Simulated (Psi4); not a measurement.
# CHFGaN (SMILES N#[C][GaH][F]): PBE/cc-pVDZ

What is the energy change on altering one bond length of CHFGaN at PBE/cc-pVDZ? 

The results are computed with Psi4 1.11.

2 further runs of the same task are left out: 2 set aside as unsound or not needed.

## 1. The molecule

The species is CHFGaN (5 atoms), meant as a singlet with charge 0. SMILES: `N#[C][GaH][F]`. The shape is that of a PBE0-D4/def2-TZVP optimisation.

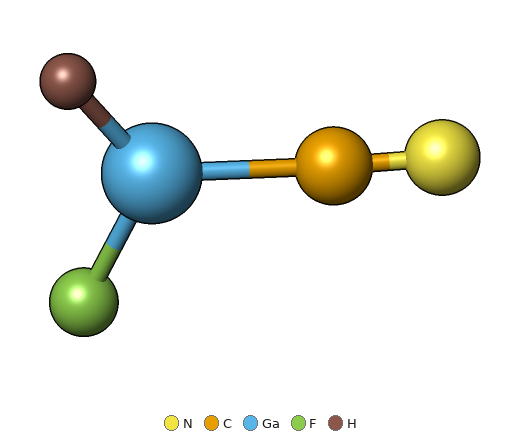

Viewed from a chosen angle; nitrogen yellow, carbon amber, gallium blue, fluorine green, hydrogen brown.

## 2. The energy at PBE/cc-pVDZ

Input file calc.in:

```
memory 2200 mb

molecule system {
  0 1
  N      1.214000    -1.657200     1.266000
  C      0.641000    -0.864700     0.656300
  Ga    -0.259700     0.519000    -0.345500
  F     -1.724700    -0.053500    -1.092600
  H      0.179200     1.982700    -0.525600
  symmetry c1
  no_reorient
  no_com
}

set {
  puream               true
  e_convergence        1e-09
  d_convergence        1e-08
  scf_type             pk
  dft_radial_points    99
  dft_spherical_points 590
}

energy("pbe/cc-pVDZ")
print_variables()
```

On the command line:

```bash
$ psi4 -i calc.in -o calc.out -n 1
```

calc.out, cut to the lines that bear on the results:

```text
[...]
  Running in c1 symmetry.
[...]
  Nuclear repulsion =  224.030503645129642
[...]
  Multiplicity = 1
[...]
  Nalpha       = 27
  Nbeta        = 27
[...]
    Number of basis functions: 74
[...]
   @RKS iter   1: -2116.92997229394859   -3.10562e+00   1.51883e-02 DIIS/ADIIS
[...]
   @RKS iter  13: -2117.64962118767380   -4.54747e-12   2.72020e-09 DIIS
[...]
    Orbital Energies [Eh]
    ---------------------
    Doubly Occupied:
       1A   -371.036948     2A    -45.433455     3A    -40.279983
       4A    -40.275749     5A    -40.275354     6A    -24.254476
       7A    -14.013658     8A     -9.930883     9A     -5.351268
      10A     -3.683049    11A     -3.673350    12A     -3.671227
      13A     -1.053922    14A     -0.837534    15A     -0.810572
      16A     -0.807805    17A     -0.805725    18A     -0.803531
      19A     -0.797411    20A     -0.496179    21A     -0.397638
      22A     -0.361885    23A     -0.345338    24A     -0.329621
      25A     -0.321594    26A     -0.316122    27A     -0.302793
[...]
  @RKS Final Energy: -2117.64962118767380
   => Energetics <=
    Nuclear Repulsion Energy =            224.0305036451296417
    One-Electron Energy =               -3393.3944192085514260
    Two-Electron Energy =                1149.3442569668345641
    DFT Exchange-Correlation Energy =     -97.6299625910862687
    Empirical Dispersion Energy =           0.0000000000000000
    VV10 Nonlocal Energy =                  0.0000000000000000
    Total Energy =                      -2117.6496211876738016
[...]
 Multipole Moments:
 ------------------------------------------------------------------------------------
     Multipole            Electronic (a.u.)      Nuclear  (a.u.)        Total (a.u.)
 ------------------------------------------------------------------------------------
 L = 1.  Multiply by 2.5417464519 to convert [e a0] to [Debye]
 Dipole X            :         20.9187313          -20.8810957            0.0376355
 Dipole Y            :         -0.4053264            1.5148045            1.1094781
 Dipole Z            :         15.3046023          -15.6274681           -0.3228658
 Magnitude           :                                                    1.1561144
[...]
```

Wall time 17 s (1 thread of AMD EPYC 7B13 (Zen 3), shared host); peak memory 0.98 GiB.

## 3. The distorted shape: energy and forces at PBE/cc-pVDZ

Input file chfgan_ase.py:

```python
import numpy as np
from ase.calculators.psi4 import Psi4
from ase import Atoms

a = Atoms(['N', 'C', 'Ga', 'F', 'H'], positions=[
    [1.148155, -1.876790, 1.293019],
    [0.575155, -1.084290, 0.683319],
    [-0.325545, 0.299410, -0.318481],
    [-1.790545, -0.273090, -1.065581],
    [0.179200, 1.982700, -0.525600],
])
calc = Psi4(atoms=a, method='pbe', basis='cc-pVDZ', memory='2200MB', num_threads=1, charge=0, multiplicity=1, label='psi4-calc')
calc.psi4.set_options({'puream': True, 'e_convergence': 1e-09, 'd_convergence': 1e-08, 'scf_type': 'pk', 'dft_radial_points': 99, 'dft_spherical_points': 590})
a.calc = calc

forces = a.get_forces()
print(f'energy: {a.get_potential_energy():.6f} eV')
print('forces / eV A^-1')
print(np.round(forces, 5))
```

On the command line:

```bash
$ python chfgan_ase.py
```

psi4-calc.dat, cut to the lines that bear on the results:

```text
[...]
  Running in c1 symmetry.
[...]
  Nuclear repulsion =  222.430219539516770
[...]
  Multiplicity = 1
[...]
  Nalpha       = 27
  Nbeta        = 27
[...]
    Number of basis functions: 74
[...]
   @RKS iter   1: -2116.86378646274170   -3.12386e+00   1.52560e-02 ADIIS/DIIS
[...]
   @RKS iter  13: -2117.64036706076740   -4.09273e-12   3.74928e-09 DIIS
[...]
  @RKS Final Energy: -2117.64036706076740
   => Energetics <=
    Nuclear Repulsion Energy =            222.4302195395167701
    One-Electron Energy =               -3390.0885295328171196
    Two-Electron Energy =                1147.6072711085619176
    DFT Exchange-Correlation Energy =     -97.5893281760286868
    Empirical Dispersion Energy =           0.0000000000000000
    VV10 Nonlocal Energy =                  0.0000000000000000
    Total Energy =                      -2117.6403670607674030
[...]
 Multipole Moments:
 ------------------------------------------------------------------------------------
     Multipole            Electronic (a.u.)      Nuclear  (a.u.)        Total (a.u.)
 ------------------------------------------------------------------------------------
 L = 1.  Multiply by 2.5417464519 to convert [e a0] to [Debye]
 Dipole X            :         -2.0625225            2.0858440            0.0233214
 Dipole Y            :          2.0861678           -1.0828798            1.0032880
 Dipole Z            :         -1.9554211            1.6566970           -0.2987242
 Magnitude           :                                                    1.0470754
[...]
  -Total Gradient:
     Atom            X                  Y                   Z
    ------   -----------------  -----------------  -----------------
       1       -0.029030418737     0.040669724636    -0.031053951845
       2        0.025766930565    -0.038040906224     0.028170408589
       3       -0.024118798892    -0.045496832144    -0.001024472237
       4        0.015953487602     0.004874469617     0.008560348202
       5        0.011351188369     0.037862654821    -0.004660535583
[...]
```

Standard output:

```text
energy: -57623.929489 eV
forces / eV A^-1
[[ 1.4928  -2.09132  1.59686]
 [-1.32499  1.95614 -1.44858]
 [ 1.24024  2.33954  0.05268]
 [-0.82036 -0.25066 -0.44019]
 [-0.5837  -1.94698  0.23965]]
```

Run time: 40 s. Hardware: 1 thread of AMD EPYC 7B13 (Zen 3), shared host; peak memory 1 GiB.

## 4. Outcome

At PBE/cc-pVDZ:

| quantity | value |
| --- | --- |
| first shape: total energy | -2117.64962 Eh |
| first shape: dipole moment | 2.94 D |
| first shape: HOMO energy | -8.24 eV |
| first shape: LUMO energy | -3.20 eV |
| first shape: HOMO–LUMO gap | 5.04 eV |
| distorted shape: total energy | -2117.64037 Eh |
| distorted shape: dipole moment | 2.66 D |
| distorted shape: HOMO energy | -8.20 eV |
| distorted shape: LUMO energy | -3.23 eV |
| distorted shape: HOMO–LUMO gap | 4.97 eV |
| distorted shape: largest force on an atom | 3.025 eV/Å |
| energy change with the Ga3–H5 bond stretched from 1.539 to 1.770 Å | 0.252 eV |

**Reading.** With the Ga3–H5 bond stretched from 1.539 to 1.770 Å the energy rises by 0.25 eV (5.8 kcal/mol). The first shape isn't relaxed at this level, so the change isn't measured from a minimum.
